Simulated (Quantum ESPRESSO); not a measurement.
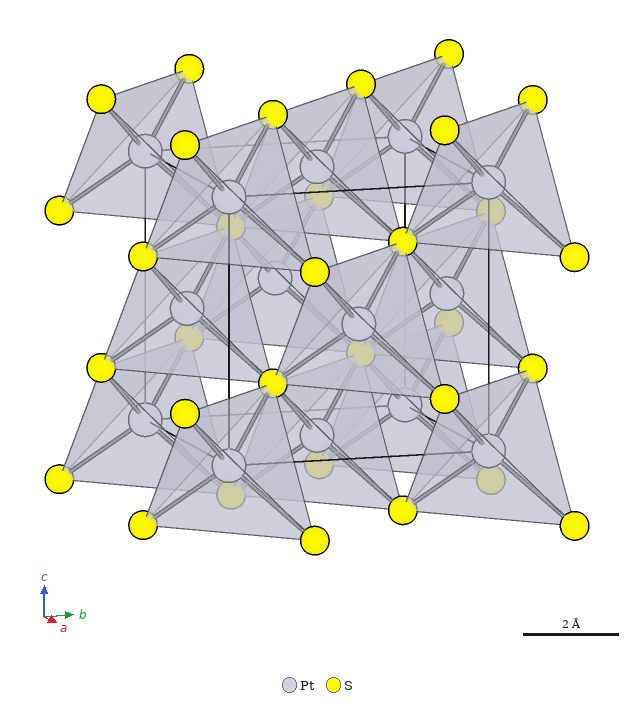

Figure 1. The structure as given in the input (polyhedral view of the cell 2 times as large as that of the calculation, set on its symmetry axes, seen slightly off an axis; polyhedra are completed across the faces of the cell). An atom can appear more than once, as a periodic image.

Single-point calculation of PtS (part 1 of 2)

System: PtS (4 atoms in the cell).
Method: Kohn-Sham DFT of a periodic cell, PBE, DFT+U, GBRV 1.5 PBE, spin-polarised (Quantum ESPRESSO 7.5).

The structure was built on a prototype by a generator; it need not be a known phase.

Input
```
&CONTROL
  calculation = 'scf'
  prefix = 'pwscf'
  outdir = './tmp'
  pseudo_dir = './pseudo'
  tprnfor = .true.
  disk_io = 'nowf'
/
&SYSTEM
  ibrav = 0
  nat = 4
  ntyp = 4
  ecutwfc = 45
  ecutrho = 360
  nbnd = 34
  occupations = 'smearing'
  smearing = 'gaussian'
  degauss = 0.00367493
  nspin = 2
  starting_magnetization(1) = 0.125
  starting_magnetization(2) = 0
  starting_magnetization(3) = -0.125
  starting_magnetization(4) = -0
  nosym = .true.
  starting_ns_eigenvalue(1,1,1) = 1
  starting_ns_eigenvalue(2,1,1) = 1
  starting_ns_eigenvalue(3,1,1) = 1
  starting_ns_eigenvalue(4,1,1) = 1
  starting_ns_eigenvalue(5,1,1) = 1
  starting_ns_eigenvalue(1,2,1) = 0
  starting_ns_eigenvalue(2,2,1) = 0
  starting_ns_eigenvalue(3,2,1) = 1
  starting_ns_eigenvalue(4,2,1) = 1
  starting_ns_eigenvalue(5,2,1) = 1
  starting_ns_eigenvalue(1,1,3) = 0
  starting_ns_eigenvalue(2,1,3) = 0
  starting_ns_eigenvalue(3,1,3) = 1
  starting_ns_eigenvalue(4,1,3) = 1
  starting_ns_eigenvalue(5,1,3) = 1
  starting_ns_eigenvalue(1,2,3) = 1
  starting_ns_eigenvalue(2,2,3) = 1
  starting_ns_eigenvalue(3,2,3) = 1
  starting_ns_eigenvalue(4,2,3) = 1
  starting_ns_eigenvalue(5,2,3) = 1
/
&ELECTRONS
  conv_thr = 1d-06
  electron_maxstep = 100
  mixing_beta = 0.7
  mixing_ndim = 20
/
ATOMIC_SPECIES
Pt1  195.0840 pt_pbe_v1.4.uspp.F.UPF
S1    32.0600 s_pbe_v1.4.uspp.F.UPF
Pt2  195.0840 pt_pbe_v1.4.uspp.F.UPF
S2    32.0600 s_pbe_v1.4.uspp.F.UPF
CELL_PARAMETERS angstrom
   0.0000000000    2.8954083300    2.8954083300
   5.7908166600    2.8954083300    2.8954083300
   0.0000000000    2.8954083300   -2.8954083300
ATOMIC_POSITIONS crystal
Pt1    0.0000000000    0.0000000000    0.0000000000
S1     0.2500000000    0.2500000000    0.0000000000
Pt2    0.0000000000    0.5000000000    0.5000000000
S2     0.2500000000    0.7500000000    0.5000000000
K_POINTS automatic
5 5 5 0 0 0
HUBBARD {ortho-atomic}
U Pt1-5d 6.0
U Pt2-5d 6.0
```

Machine: 2 threads of Arm Neoverse V2, 24 GiB of memory available, shared host.

Run as:
```bash
OMP_NUM_THREADS=1 mpirun -n 2 pw.x -nk 2 -in pw.in > pw.out
```

The program's output
```
This program is part of the open-source Quantum ESPRESSO suite
     for quantum simulation of materials; please cite
         "P. Giannozzi et al., J. Phys.:Condens. Matter 21 395502 (2009);
         "P. Giannozzi et al., J. Phys.:Condens. Matter 29 465901 (2017);
         "P. Giannozzi et al., J. Chem. Phys. 152 154105 (2020);
          URL
     in publications or presentations arising from this work. More details at

     K-points division:     npool     =       2
     Subspace diagonalization in iterative solution of the eigenvalue problem:
     a serial algorithm will be used

     G-vector sticks info
     --------------------
     sticks:   dense  smooth     PW     G-vecs:    dense   smooth      PW
     Sum        2437    1215    367                75647    26699    4429

     Using Slab Decomposition

     bravais-lattice index     =            0
     lattice parameter (alat)  =       7.7379  a.u.
     unit-cell volume          =     655.2183 (a.u.)^3
     number of atoms/cell      =            4
     number of atomic types    =            4
     number of electrons       =        44.00
     number of Kohn-Sham states=           34
     kinetic-energy cutoff     =      45.0000  Ry
     charge density cutoff     =     360.0000  Ry
     scf convergence threshold =      1.0E-06
     mixing beta               =       0.7000
     number of iterations used =           20  plain     mixing
     Exchange-correlation=  SLA  PW   PBX  PBC
                           (   1   4   3   4   0   0   0)
     Hubbard projectors: ortho-atomic
     Hubbard parameters of DFT+U (Dudarev formulation) in eV:
     U(Pt1-5d) =  6.0000
     U(Pt2-5d) =  6.0000

     Internal variables: lda_plus_u =T, lda_plus_u_kind = 0

     Internal variables: orbital_resolved =F, hub_pot_fix =F, apply_U = F

     celldm(1)=   7.737910  celldm(2)=   0.000000  celldm(3)=   0.000000
     celldm(4)=   0.000000  celldm(5)=   0.000000  celldm(6)=   0.000000

     crystal axes: (cart. coord. in units of alat)
               a(1) = (   0.000000   0.707107   0.707107 )
               a(2) = (   1.414214   0.707107   0.707107 )
               a(3) = (   0.000000   0.707107  -0.707107 )

     reciprocal axes: (cart. coord. in units 2 pi/alat)
               b(1) = ( -0.707107  0.707107  0.707107 )
               b(2) = (  0.707107 -0.000000  0.000000 )
               b(3) = (  0.000000  0.707107 -0.707107 )

     PseudoPot. # 1 for Pt read from file:
     pt_pbe_v1.4.uspp.F.UPF
     Pseudo is Ultrasoft + core correction, Zval = 16.0
     Generated by new atomic code, or converted to UPF format
     Using radial grid of  985 points,  6 beta functions with:
                l(1) =   0
                l(2) =   0
                l(3) =   1
                l(4) =   1
                l(5) =   2
                l(6) =   2
     Q(r) pseudized with  8 coefficients,  rinner =    1.300   1.300   1.300
                                                       1.300   1.300

     PseudoPot. # 2 for S  read from file:
     s_pbe_v1.4.uspp.F.UPF
     Pseudo is Ultrasoft + core correction, Zval =  6.0
     Generated by new atomic code, or converted to UPF format
     Using radial grid of  907 points,  6 beta functions with:
                l(1) =   0
                l(2) =   0
                l(3) =   1
                l(4) =   1
                l(5) =   2
                l(6) =   2
     Q(r) pseudized with  8 coefficients,  rinner =    1.300   1.300   1.300
                                                       1.300   1.300

     PseudoPot. # 3 for Pt read from file:
     pt_pbe_v1.4.uspp.F.UPF
     Pseudo is Ultrasoft + core correction, Zval = 16.0
     Generated by new atomic code, or converted to UPF format
     Using radial grid of  985 points,  6 beta functions with:
                l(1) =   0
                l(2) =   0
                l(3) =   1
                l(4) =   1
                l(5) =   2
                l(6) =   2
     Q(r) pseudized with  8 coefficients,  rinner =    1.300   1.300   1.300
                                                       1.300   1.300

     PseudoPot. # 4 for S  read from file:
     s_pbe_v1.4.uspp.F.UPF
     Pseudo is Ultrasoft + core correction, Zval =  6.0
     Generated by new atomic code, or converted to UPF format
     Using radial grid of  907 points,  6 beta functions with:
                l(1) =   0
                l(2) =   0
                l(3) =   1
                l(4) =   1
                l(5) =   2
                l(6) =   2
     Q(r) pseudized with  8 coefficients,  rinner =    1.300   1.300   1.300
                                                       1.300   1.300

     atomic species   valence    mass     pseudopotential
     Pt1              16.00   195.08400     Pt( 1.00)
     S1                6.00    32.06000     S ( 1.00)
     Pt2              16.00   195.08400     Pt( 1.00)
     S2                6.00    32.06000     S ( 1.00)

     Starting magnetic structure
     atomic species   magnetization
     Pt1             0.125
     S1              0.000
     Pt2            -0.125
     S2             -0.000

     No symmetry found

   Cartesian axes

     site n.     atom                  positions (alat units)
         1        Pt1    tau(   1) = (   0.0000000   0.0000000   0.0000000  )
         2        S1     tau(   2) = (   0.3535534   0.3535534   0.3535534  )
         3        Pt2    tau(   3) = (   0.7071068   0.7071068   0.0000000  )
         4        S2     tau(   4) = (   1.0606602   1.0606602   0.3535534  )

     number of k points=    63  Gaussian smearing, width (Ry)=  0.0037
                       cart. coord. in units 2pi/alat
        k(    1) = (   0.0000000   0.0000000   0.0000000), wk =   0.0080000
        k(    2) = (   0.0000000   0.1414214  -0.1414214), wk =   0.0160000
        k(    3) = (   0.0000000   0.2828427  -0.2828427), wk =   0.0160000
        k(    4) = (   0.1414214   0.0000000   0.0000000), wk =   0.0160000
        k(    5) = (   0.1414214   0.1414214  -0.1414214), wk =   0.0160000
        k(    6) = (   0.1414214   0.2828427  -0.2828427), wk =   0.0160000
        k(    7) = (   0.1414214  -0.2828427   0.2828427), wk =   0.0160000
        k(    8) = (   0.1414214  -0.1414214   0.1414214), wk =   0.0160000
        k(    9) = (   0.2828427   0.0000000   0.0000000), wk =   0.0160000
        k(   10) = (   0.2828427   0.1414214  -0.1414214), wk =   0.0160000
        k(   11) = (   0.2828427   0.2828427  -0.2828427), wk =   0.0160000
        k(   12) = (   0.2828427  -0.2828427   0.2828427), wk =   0.0160000
        k(   13) = (   0.2828427  -0.1414214   0.1414214), wk =   0.0160000
        k(   14) = (  -0.1414214   0.1414214   0.1414214), wk =   0.0160000
        k(   15) = (  -0.1414214   0.2828427   0.0000000), wk =   0.0160000
        k(   16) = (  -0.1414214   0.4242641  -0.1414214), wk =   0.0160000
        k(   17) = (  -0.1414214  -0.1414214   0.4242641), wk =   0.0160000
        k(   18) = (  -0.1414214   0.0000000   0.2828427), wk =   0.0160000
        k(   19) = (   0.0000000   0.1414214   0.1414214), wk =   0.0160000
        k(   20) = (   0.0000000   0.2828427   0.0000000), wk =   0.0160000
        k(   21) = (   0.0000000   0.4242641  -0.1414214), wk =   0.0160000
        k(   22) = (   0.0000000  -0.1414214   0.4242641), wk =   0.0160000
        k(   23) = (   0.0000000   0.0000000   0.2828427), wk =   0.0160000
        k(   24) = (   0.1414214   0.1414214   0.1414214), wk =   0.0160000
        k(   25) = (   0.1414214   0.2828427   0.0000000), wk =   0.0160000
        k(   26) = (   0.1414214   0.4242641  -0.1414214), wk =   0.0160000
        k(   27) = (   0.1414214  -0.1414214   0.4242641), wk =   0.0160000
        k(   28) = (   0.1414214   0.0000000   0.2828427), wk =   0.0160000
        k(   29) = (  -0.4242641   0.1414214   0.1414214), wk =   0.0160000
        k(   30) = (  -0.4242641   0.2828427   0.0000000), wk =   0.0160000
        k(   31) = (  -0.4242641   0.4242641  -0.1414214), wk =   0.0160000
        k(   32) = (  -0.4242641  -0.1414214   0.4242641), wk =   0.0160000
        k(   33) = (  -0.4242641   0.0000000   0.2828427), wk =   0.0160000
        k(   34) = (  -0.2828427   0.1414214   0.1414214), wk =   0.0160000
        k(   35) = (  -0.2828427   0.2828427   0.0000000), wk =   0.0160000
        k(   36) = (  -0.2828427   0.4242641  -0.1414214), wk =   0.0160000
        k(   37) = (  -0.2828427  -0.1414214   0.4242641), wk =   0.0160000
        k(   38) = (  -0.2828427   0.0000000   0.2828427), wk =   0.0160000
        k(   39) = (  -0.2828427   0.2828427   0.2828427), wk =   0.0160000
        k(   40) = (  -0.2828427   0.4242641   0.1414214), wk =   0.0160000
        k(   41) = (  -0.2828427   0.5656854   0.0000000), wk =   0.0160000
        k(   42) = (  -0.2828427   0.0000000   0.5656854), wk =   0.0160000
        k(   43) = (  -0.2828427   0.1414214   0.4242641), wk =   0.0160000
        k(   44) = (  -0.1414214   0.2828427   0.2828427), wk =   0.0160000
        k(   45) = (  -0.1414214   0.4242641   0.1414214), wk =   0.0160000
        k(   46) = (  -0.1414214   0.5656854   0.0000000), wk =   0.0160000
        k(   47) = (  -0.1414214   0.0000000   0.5656854), wk =   0.0160000
        k(   48) = (  -0.1414214   0.1414214   0.4242641), wk =   0.0160000
        k(   49) = (   0.0000000   0.2828427   0.2828427), wk =   0.0160000
        k(   50) = (   0.0000000   0.4242641   0.1414214), wk =   0.0160000
        k(   51) = (   0.0000000   0.5656854   0.0000000), wk =   0.0160000
        k(   52) = (   0.0000000   0.0000000   0.5656854), wk =   0.0160000
        k(   53) = (   0.0000000   0.1414214   0.4242641), wk =   0.0160000
        k(   54) = (  -0.5656854   0.2828427   0.2828427), wk =   0.0160000
        k(   55) = (  -0.5656854   0.4242641   0.1414214), wk =   0.0160000
        k(   56) = (  -0.5656854   0.5656854   0.0000000), wk =   0.0160000
        k(   57) = (  -0.5656854   0.0000000   0.5656854), wk =   0.0160000
        k(   58) = (  -0.5656854   0.1414214   0.4242641), wk =   0.0160000
        k(   59) = (  -0.4242641   0.2828427   0.2828427), wk =   0.0160000
        k(   60) = (  -0.4242641   0.4242641   0.1414214), wk =   0.0160000
        k(   61) = (  -0.4242641   0.5656854   0.0000000), wk =   0.0160000
        k(   62) = (  -0.4242641   0.0000000   0.5656854), wk =   0.0160000
        k(   63) = (  -0.4242641   0.1414214   0.4242641), wk =   0.0160000

     Dense  grid:    75647 G-vectors     FFT dimensions: (  48,  81,  48)

     Smooth grid:    26699 G-vectors     FFT dimensions: (  36,  60,  36)

     Check: negative core charge=   -0.000001
     Generating pointlists ...
     new r_m :   0.2526 (alat units)  1.9546 (a.u.) for type    1
     new r_m :   0.2526 (alat units)  1.9546 (a.u.) for type    2
     new r_m :   0.2526 (alat units)  1.9546 (a.u.) for type    3
     new r_m :   0.2526 (alat units)  1.9546 (a.u.) for type    4

     Initial potential from superposition of free atoms

     starting charge      42.9999, renormalised to      44.0000

     negative rho (up, down):  1.879E-01 1.880E-01

     STARTING HUBBARD OCCUPATIONS:

     =================== HUBBARD OCCUPATIONS ===================
     ------------------------ ATOM    1 ------------------------
     Tr[ns(  1)] (up, down, total) =   5.00000  4.50000  9.50000
     Atomic magnetic moment for atom   1 =   0.50000
     SPIN  1
     eigenvalues:
       1.000  1.000  1.000  1.000  1.000
     eigenvectors (columns):
       1.000  0.000  0.000  0.000  0.000
       0.000  1.000  0.000  0.000  0.000
       0.000  0.000  1.000  0.000  0.000
       0.000  0.000  0.000  1.000  0.000
       0.000  0.000  0.000  0.000  1.000
     occupation matrix ns (before diag.):
       1.000  0.000  0.000  0.000  0.000
       0.000  1.000  0.000  0.000  0.000
       0.000  0.000  1.000  0.000  0.000
       0.000  0.000  0.000  1.000  0.000
       0.000  0.000  0.000  0.000  1.000
     SPIN  2
     eigenvalues:
       0.900  0.900  0.900  0.900  0.900
     eigenvectors (columns):
       1.000  0.000  0.000  0.000  0.000
       0.000  1.000  0.000  0.000  0.000
       0.000  0.000  1.000  0.000  0.000
       0.000  0.000  0.000  1.000  0.000
       0.000  0.000  0.000  0.000  1.000
     occupation matrix ns (before diag.):
       0.900  0.000  0.000  0.000  0.000
       0.000  0.900  0.000  0.000  0.000
       0.000  0.000  0.900  0.000  0.000
       0.000  0.000  0.000  0.900  0.000
       0.000  0.000  0.000  0.000  0.900
     ------------------------ ATOM    3 ------------------------
     Tr[ns(  3)] (up, down, total) =   4.50000  5.00000  9.50000
     Atomic magnetic moment for atom   3 =  -0.50000
     SPIN  1
     eigenvalues:
       0.900  0.900  0.900  0.900  0.900
     eigenvectors (columns):
       1.000  0.000  0.000  0.000  0.000
       0.000  1.000  0.000  0.000  0.000
       0.000  0.000  1.000  0.000  0.000
       0.000  0.000  0.000  1.000  0.000
       0.000  0.000  0.000  0.000  1.000
     occupation matrix ns (before diag.):
       0.900  0.000  0.000  0.000  0.000
       0.000  0.900  0.000  0.000  0.000
       0.000  0.000  0.900  0.000  0.000
       0.000  0.000  0.000  0.900  0.000
       0.000  0.000  0.000  0.000  0.900
     SPIN  2
     eigenvalues:
       1.000  1.000  1.000  1.000  1.000
     eigenvectors (columns):
       1.000  0.000  0.000  0.000  0.000
       0.000  1.000  0.000  0.000  0.000
       0.000  0.000  1.000  0.000  0.000
       0.000  0.000  0.000  1.000  0.000
       0.000  0.000  0.000  0.000  1.000
     occupation matrix ns (before diag.):
       1.000  0.000  0.000  0.000  0.000
       0.000  1.000  0.000  0.000  0.000
       0.000  0.000  1.000  0.000  0.000
       0.000  0.000  0.000  1.000  0.000
       0.000  0.000  0.000  0.000  1.000

     Number of occupied Hubbard levels =   19.0000

     Atomic wfc used for Hubbard projectors are orthogonalized

     Starting wfcs are   32 randomized atomic wfcs +    2 random wfcs

     Self-consistent Calculation

     iteration #  1     ecut=    45.00 Ry     beta= 0.70
     Davidson diagonalization with overlap
     ethr =  1.00E-02,  avg # of iterations =  4.1

     =================== HUBBARD OCCUPATIONS ===================
     ------------------------ ATOM    1 ------------------------
     Tr[ns(  1)] (up, down, total) =   4.63032  3.74849  8.37882
     Atomic magnetic moment for atom   1 =   0.88183
     SPIN  1
     eigenvalues:
       0.891  0.914  0.914  0.953  0.957
     eigenvectors (columns):
      -0.000  0.000  0.000 -0.869  0.495
       0.000  0.716 -0.698  0.000  0.000
      -1.000  0.000 -0.000  0.000 -0.000
      -0.000  0.000 -0.000 -0.495 -0.869
      -0.000  0.698  0.716  0.000 -0.000
     occupation matrix ns (before diag.):
       0.954 -0.000 -0.000 -0.002 -0.000
      -0.000  0.914  0.000 -0.000 -0.000
      -0.000  0.000  0.891 -0.000 -0.000
      -0.002 -0.000 -0.000  0.956  0.000
      -0.000 -0.000 -0.000  0.000  0.914
     SPIN  2
     eigenvalues:
       0.647  0.663  0.663  0.875  0.901
     eigenvectors (columns):
       0.000  0.000 -0.000 -0.500 -0.866
      -0.001  0.653 -0.757 -0.000  0.000
       1.000  0.001 -0.001  0.000  0.000
       0.000  0.000 -0.000  0.866 -0.500
       0.000  0.757  0.653 -0.000  0.000
     occupation matrix ns (before diag.):
       0.894 -0.000 -0.000  0.011  0.000
      -0.000  0.663  0.000 -0.000 -0.000
      -0.000  0.000  0.647 -0.000 -0.000
       0.011 -0.000 -0.000  0.881 -0.000
       0.000 -0.000 -0.000 -0.000  0.663
     ------------------------ ATOM    3 ------------------------
     Tr[ns(  3)] (up, down, total) =   3.74849  4.63033  8.37882
     Atomic magnetic moment for atom   3 =  -0.88185
     SPIN  1
     eigenvalues:
       0.647  0.663  0.663  0.875  0.901
     eigenvectors (columns):
      -0.000  0.000  0.000 -0.502 -0.865
      -0.001 -0.955 -0.297 -0.000 -0.000
       1.000 -0.001 -0.000  0.000 -0.000
      -0.000 -0.000  0.000  0.865 -0.502
       0.000 -0.297  0.955 -0.000  0.000
     occupation matrix ns (before diag.):
       0.894  0.000  0.000  0.011 -0.000
       0.000  0.663  0.000  0.000 -0.000
       0.000  0.000  0.647  0.000 -0.000
       0.011  0.000  0.000  0.881 -0.000
      -0.000 -0.000 -0.000 -0.000  0.663
     SPIN  2
     eigenvalues:
       0.891  0.914  0.914  0.953  0.957
     eigenvectors (columns):
       0.000  0.000  0.000 -0.867 -0.497
      -0.000 -0.953 -0.304 -0.000 -0.000
      -1.000  0.000 -0.000 -0.000  0.000
       0.000 -0.000  0.000 -0.497  0.867
      -0.000 -0.304  0.953  0.000  0.000
     occupation matrix ns (before diag.):
       0.954  0.000  0.000 -0.002 -0.000
```

The PBE+U single point behind this (4 atoms in its input) took 3.9 min of wall time on 2 MPI ranks of Arm Neoverse V2. The machine was shared with other jobs, which can slow a run.
